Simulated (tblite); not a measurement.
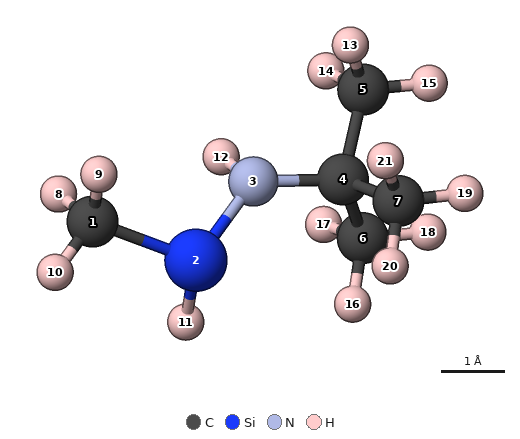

*The starting structure (ball-and-stick view, seen at a tilt; atoms are numbered from 1 in the order of the input).*

Bond lengths as drawn: C–C 1.53 to 1.54 Å, C–H 1.09 to 1.11 Å, C–N 1.48 Å, C–Si 1.86 Å, H–N 1.02 Å, H–Si 1.47 Å and N–Si 1.69 Å.

## Geometry relaxation of C₅H₁₄NSi

System: C₅H₁₄NSi, multiplicity 2.
Method: GFN2-xTB geometry optimisation, gas phase (tblite 0.8.0).

It belongs to a series of runs on one base structure; here: H removed from Si.

Input:
```
{"job": {"kind": "relax", "xc": "GFN2-xTB", "basis": "xTB"}, "charge": 0, "multiplicity": 2}
C      3.429700    -0.311300     0.139700
Si     1.845700     0.485600     0.689400
N      0.522500    -0.204000    -0.110900
C     -0.928700    -0.049500     0.153800
C     -1.664600    -1.006100    -0.798600
C     -1.411000     1.380300    -0.106000
C     -1.278700    -0.469500     1.598100
H      3.567100    -0.193400    -0.935100
H      3.437400    -1.381800     0.371100
H      4.282200     0.143700     0.638400
H      1.846900     1.914100     0.338400
H      0.658500    -0.077200    -1.113300
H     -1.357900    -2.044300    -0.649200
H     -1.464000    -0.742600    -1.855300
H     -2.751500    -0.950900    -0.652200
H     -0.951700     2.097700     0.601300
H     -1.164300     1.703400    -1.121000
H     -2.494000     1.455000     0.017700
H     -2.364800    -0.451800     1.765500
H     -0.830600     0.203000     2.349000
H     -0.936900    -1.483500     1.823800
```

The first line tells a small driver script what to run in tblite; the rest is the geometry in Å.

Command:
```bash
OMP_NUM_THREADS=1 python <driver script> task.json out
```

What the program printed:
```
step      E/eV     max force
  0    -610.93018    1.742
  1    -611.00490    0.610
  2    -611.02523    0.415
  3    -611.04852    0.379
  4    -611.06357    0.312
  5    -611.07800    0.390
  6    -611.08992    0.335
  7    -611.09994    0.209
  8    -611.10766    0.218
  9    -611.11537    0.215
 10    -611.12327    0.302
 11    -611.12970    0.262
 12    -611.13446    0.197
 13    -611.13894    0.163
 14    -611.14349    0.159
 15    -611.14714    0.153
 16    -611.14915    0.115
 17    -611.15021    0.095
 18    -611.15133    0.098
 19    -611.15303    0.138
 20    -611.15495    0.136
 21    -611.15639    0.080
 22    -611.15731    0.059
 23    -611.15812    0.062
 24    -611.15893    0.077
 25    -611.15958    0.064
 26    -611.15998    0.037
 27    -611.16024    0.047
 28    -611.16049    0.056
 29    -611.16072    0.046
 30    -611.16089    0.030
 31    -611.16103    0.029
 32    -611.16117    0.032
 33    -611.16134    0.038
 34    -611.16150    0.032
 35    -611.16166    0.028
 36    -611.16183    0.038
 37    -611.16203    0.044
 38    -611.16221    0.034
 39    -611.16237    0.033
 40    -611.16255    0.037
 41    -611.16278    0.047
 42    -611.16305    0.051
 43    -611.16327    0.039
 44    -611.16341    0.028
 45    -611.16351    0.029
 46    -611.16364    0.047
 47    -611.16385    0.056
 48    -611.16410    0.045
 49    -611.16435    0.037
 50    -611.16455    0.037
 51    -611.16472    0.030
 52    -611.16486    0.028
 53    -611.16499    0.024
 54    -611.16512    0.025
 55    -611.16524    0.030
 56    -611.16535    0.033
 57    -611.16543    0.025
 58    -611.16551    0.026
 59    -611.16559    0.022
 60    -611.16568    0.028
 61    -611.16578    0.027
 62    -611.16587    0.023
 63    -611.16596    0.024
 64    -611.16605    0.025
 65    -611.16615    0.029
 66    -611.16625    0.022
 67    -611.16636    0.026
 68    -611.16650    0.028
 69    -611.16673    0.051
 70    -611.16706    0.066
 71    -611.16743    0.056
 72    -611.16774    0.034
 73    -611.16799    0.038
 74    -611.16825    0.040
 75    -611.16856    0.052
 76    -611.16887    0.050
 77    -611.16917    0.038
 78    -611.16938    0.062
 79    -611.16971    0.051
 80    -611.17006    0.046
 81    -611.17075    0.043
 82    -611.17106    0.048
 83    -611.17162    0.050
 84    -611.17205    0.045
 85    -611.17248    0.028
 86    -611.17260    0.064
 87    -611.17287    0.035
 88    -611.17299    0.028
 89    -611.17322    0.025
 90    -611.17331    0.028
 91    -611.17349    0.030
 92    -611.17367    0.032
 93    -611.17394    0.034
 94    -611.17418    0.024
 95    -611.17433    0.038
 96    -611.17440    0.031
 97    -611.17447    0.028
 98    -611.17453    0.020
 99    -611.17460    0.010
100    -611.17465    0.014
101    -611.17469    0.018
102    -611.17473    0.019
103    -611.17477    0.020
104    -611.17483    0.020
105    -611.17491    0.018
106    -611.17500    0.019
107    -611.17507    0.018
108    -611.17512    0.018
109    -611.17516    0.016
110    -611.17520    0.014
111    -611.17525    0.015
112    -611.17530    0.013
113    -611.17534    0.012
114    -611.17540    0.016
115    -611.17547    0.017
116    -611.17555    0.017
117    -611.17563    0.015
118    -611.17571    0.017
119    -611.17579    0.020
120    -611.17586    0.021
121    -611.17591    0.014
122    -611.17594    0.010
```

Trajectory as extended XYZ (Å, eV, eV/Å), 5 of the 123 frames kept, from step=0 to step=122:
```
21
Properties=species:S:1:pos:R:3:forces:R:3 step=0 energy=-610.93018
C     3.4297   -0.3113    0.1397    0.6080  -0.6260  -0.0840
Si    1.8457    0.4856    0.6894   -0.2560   0.9620   0.8550
N     0.5225   -0.2040   -0.1109   -1.6180  -0.2760  -0.5840
C    -0.9287   -0.0495    0.1538    0.3380  -0.5270   0.2660
C    -1.6646   -1.0061   -0.7986   -0.2230   0.0200  -0.5560
C    -1.4110    1.3803   -0.1060    0.1110   0.5490   0.2980
C    -1.2787   -0.4695    1.5981    0.1270   0.2150   0.3640
H     3.5671   -0.1934   -0.9351    0.0540  -0.0650   0.0330
H     3.4374   -1.3818    0.3711    0.0890   0.2590  -0.1330
H     4.2822    0.1437    0.6384   -0.0450  -0.0530  -0.0720
H     1.8469    1.9141    0.3384    0.2410   0.2780   0.2220
H     0.6585   -0.0772   -1.1133   -0.1630  -0.3170  -0.0130
H    -1.3579   -2.0443   -0.6492    0.0520   0.2460   0.0540
H    -1.4640   -0.7426   -1.8553   -0.0460  -0.1010   0.5220
H    -2.7515   -0.9509   -0.6522    0.3370   0.0290   0.0260
H    -0.9517    2.0977    0.6013   -0.1180  -0.4660  -0.3490
H    -1.1643    1.7034   -1.1210    0.0090  -0.1080   0.1500
H    -2.4940    1.4550    0.0177    0.1510  -0.1050  -0.0300
H    -2.3648   -0.4518    1.7655    0.3300   0.0630  -0.2590
H    -0.8306    0.2030    2.3490   -0.0380  -0.1940  -0.4750
H    -0.9369   -1.4835    1.8238    0.0590   0.2180  -0.2340
21
Properties=species:S:1:pos:R:3:forces:R:3 step=30 energy=-611.16089
C     3.3589   -0.3056    0.1644    0.0050   0.0000  -0.0070
Si    1.7592    0.5403    0.7248    0.0100  -0.0230   0.0170
N     0.4819   -0.1836   -0.1648    0.0020   0.0010   0.0100
C    -0.9352   -0.0510    0.1095    0.0020  -0.0090  -0.0040
C    -1.6953   -1.0032   -0.8177   -0.0130  -0.0110  -0.0120
C    -1.4168    1.3888   -0.1196    0.0060  -0.0100   0.0000
C    -1.1893   -0.4476    1.5636    0.0030   0.0050   0.0030
H     3.4993   -0.1946   -0.9095    0.0060   0.0050  -0.0050
H     3.3626   -1.3674    0.3880   -0.0030   0.0040   0.0010
H     4.2177    0.1401    0.6546   -0.0100   0.0090   0.0050
H     1.8648    2.0056    0.6029    0.0040   0.0100   0.0130
H     0.6613   -0.3750   -1.1424   -0.0220   0.0080  -0.0160
H    -1.3547   -2.0241   -0.6625    0.0090  -0.0120  -0.0020
H    -1.5294   -0.7376   -1.8601   -0.0010   0.0150  -0.0140
H    -2.7627   -0.9597   -0.6200   -0.0190   0.0000   0.0090
H    -0.9212    2.0566    0.5804    0.0040   0.0070  -0.0190
H    -1.1822    1.7111   -1.1322   -0.0060  -0.0070   0.0060
H    -2.4916    1.4594    0.0296    0.0100   0.0060  -0.0110
H    -2.2525   -0.4223    1.7873   -0.0040   0.0040  -0.0090
H    -0.6705    0.2383    2.2280    0.0160  -0.0060   0.0160
H    -0.8132   -1.4514    1.7405    0.0010   0.0050   0.0170
21
Properties=species:S:1:pos:R:3:forces:R:3 step=61 energy=-611.16578
C     3.3745   -0.3014    0.1581    0.0000   0.0020  -0.0040
Si    1.7513    0.4620    0.7621   -0.0040   0.0230   0.0000
N     0.4778   -0.2018   -0.1816    0.0030   0.0120   0.0100
C    -0.9372   -0.0567    0.1008    0.0040  -0.0020  -0.0020
C    -1.7142   -1.0187   -0.8045    0.0000   0.0020  -0.0040
C    -1.4063    1.3832   -0.1546    0.0000  -0.0070  -0.0070
C    -1.1877   -0.4257    1.5620    0.0060   0.0020  -0.0020
H     3.5114   -0.1366   -0.9089    0.0020   0.0020  -0.0130
H     3.4212   -1.3703    0.3362   -0.0050  -0.0100  -0.0080
H     4.2124    0.1575    0.6711    0.0080   0.0010   0.0030
H     1.8402    1.9362    0.7613   -0.0010  -0.0240   0.0120
H     0.6493   -0.2989   -1.1757   -0.0150  -0.0030   0.0160
H    -1.3427   -2.0328   -0.6756    0.0040   0.0050   0.0030
H    -1.6011   -0.7377   -1.8501    0.0090  -0.0010  -0.0060
H    -2.7728   -1.0026   -0.5582   -0.0030   0.0050  -0.0050
H    -0.8814    2.0664    0.5083   -0.0060  -0.0100   0.0010
H    -1.1971    1.6720   -1.1826    0.0000  -0.0010  -0.0080
H    -2.4752    1.4752    0.0206    0.0010  -0.0020  -0.0020
H    -2.2493   -0.3681    1.7892    0.0120  -0.0020   0.0090
H    -0.6446    0.2523    2.2155   -0.0090   0.0090   0.0010
H    -0.8374   -1.4365    1.7512   -0.0050   0.0000   0.0060
21
Properties=species:S:1:pos:R:3:forces:R:3 step=92 energy=-611.17367
C     3.3717   -0.2983    0.0542    0.0110   0.0090   0.0020
Si    1.7723    0.2478    0.9089    0.0060  -0.0290   0.0110
N     0.4847   -0.1738   -0.1434   -0.0010  -0.0020  -0.0120
C    -0.9346   -0.0430    0.1053    0.0010   0.0010  -0.0030
C    -1.6748   -1.0626   -0.7692   -0.0050  -0.0090   0.0110
C    -1.4208    1.3714   -0.2446   -0.0030   0.0110   0.0070
C    -1.2177   -0.3266    1.5792    0.0060  -0.0010  -0.0120
H     3.4394    0.1250   -0.9466    0.0110  -0.0060  -0.0060
H     3.4537   -1.3768   -0.0353   -0.0230   0.0180  -0.0050
H     4.2300    0.0522    0.6168    0.0090  -0.0020   0.0040
H     1.8376    1.6738    1.2758   -0.0100   0.0170  -0.0020
H     0.6851   -0.1976   -1.1357   -0.0090  -0.0010   0.0040
H    -1.3063   -2.0648   -0.5648    0.0050  -0.0070   0.0100
H    -1.5183   -0.8460   -1.8250   -0.0040   0.0000   0.0180
H    -2.7419   -1.0343   -0.5656   -0.0110  -0.0050  -0.0140
H    -0.9095    2.1035    0.3748    0.0190   0.0080   0.0080
H    -1.2177    1.5999   -1.2890    0.0140  -0.0130   0.0010
H    -2.4908    1.4562   -0.0749   -0.0150   0.0140  -0.0030
H    -2.2865   -0.2779    1.7741    0.0140  -0.0060  -0.0050
H    -0.7110    0.4039    2.2042   -0.0140  -0.0040  -0.0040
H    -0.8536   -1.3151    1.8454    0.0010   0.0050  -0.0110
21
Properties=species:S:1:pos:R:3:forces:R:3 step=122 energy=-611.17594
C     3.3714   -0.2773    0.0444    0.0010   0.0000  -0.0060
Si    1.7670    0.2346    0.9113    0.0030  -0.0030  -0.0030
N     0.4837   -0.1986   -0.1430    0.0010   0.0010   0.0080
C    -0.9341   -0.0506    0.1064   -0.0020   0.0020  -0.0010
C    -1.6881   -1.0688   -0.7580    0.0020  -0.0010   0.0010
C    -1.3974    1.3695   -0.2508   -0.0020   0.0010  -0.0010
C    -1.2193   -0.3245    1.5810    0.0000  -0.0010  -0.0030
H     3.4676    0.2129   -0.9233   -0.0030   0.0070   0.0060
H     3.4232   -1.3483   -0.1227    0.0030   0.0050   0.0040
H     4.2299    0.0080    0.6426   -0.0040  -0.0040   0.0020
H     1.8028    1.6585    1.2946    0.0040  -0.0050  -0.0040
H     0.6837   -0.2142   -1.1354   -0.0040  -0.0060  -0.0020
H    -1.3468   -2.0751   -0.5272    0.0010   0.0010   0.0010
H    -1.5115   -0.8779   -1.8152    0.0010   0.0010   0.0040
H    -2.7576   -1.0108   -0.5727    0.0010  -0.0010  -0.0030
H    -0.8695    2.0946    0.3637    0.0010   0.0030  -0.0060
H    -1.1878    1.5847   -1.2969   -0.0020   0.0020   0.0000
H    -2.4657    1.4788   -0.0820   -0.0020   0.0020  -0.0010
H    -2.2910   -0.3160    1.7633    0.0030   0.0010   0.0070
H    -0.7499    0.4322    2.2033    0.0010  -0.0030   0.0000
H    -0.8196   -1.2949    1.8614   -0.0040  -0.0030  -0.0040
```

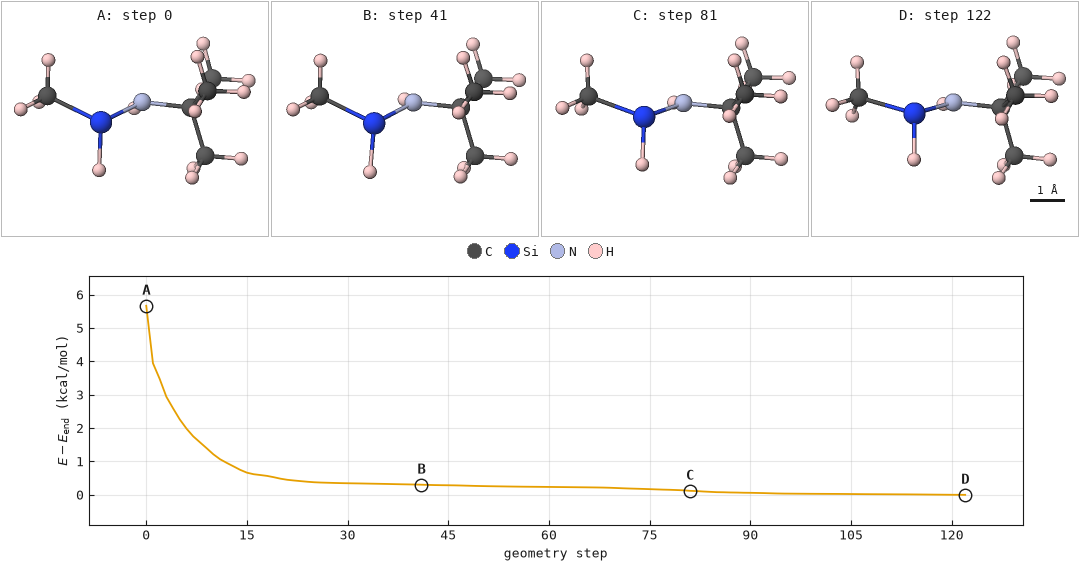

*Frames of the relaxation (ball-and-stick view, seen at a tilt) above the curves, on which the letters mark them (steps are counted from 0).*

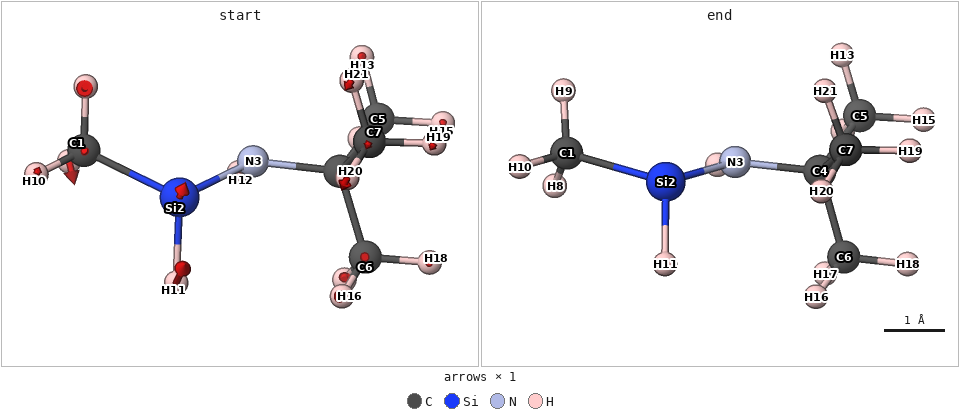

*Before (left) and after (right) the relaxation, at one scale (ball-and-stick view, seen at a tilt). The red arrows give the displacements, at true length.*

The atom that moves furthest after the best rigid fit is H11 (1.00 Å). Largest moves by element: H 1.00 Å, Si 0.35 Å, C 0.15 Å, N 0.05 Å. Among the contacts that change: C1–Si2 1.856 → 1.894 Å, N3–C4 1.483 → 1.447 Å, Si2–N3 1.693 → 1.716 Å, C5–H14 1.107 → 1.089 Å. Among the angles that change: Si2–N3–H12 108.0° → 117.3°, N3–Si2–H11 106.5° → 114.9°, C4–N3–H12 107.0° → 111.3°. Over 122 geometry steps the energy falls by 5.67 kcal/mol. The largest force component goes from 1.6 to 0.008 eV/Å. (Atoms are counted from 1 in the order of the input.)

Results in brief:

- outcome: converged
- total energy: −611.1759 eV
- hardware: 1 CPU thread, shared host
- wall time: 0.73 s
- peak memory: 0.18 GiB

Hardware: one thread of Arm Neoverse V2. The machine was shared with other jobs.
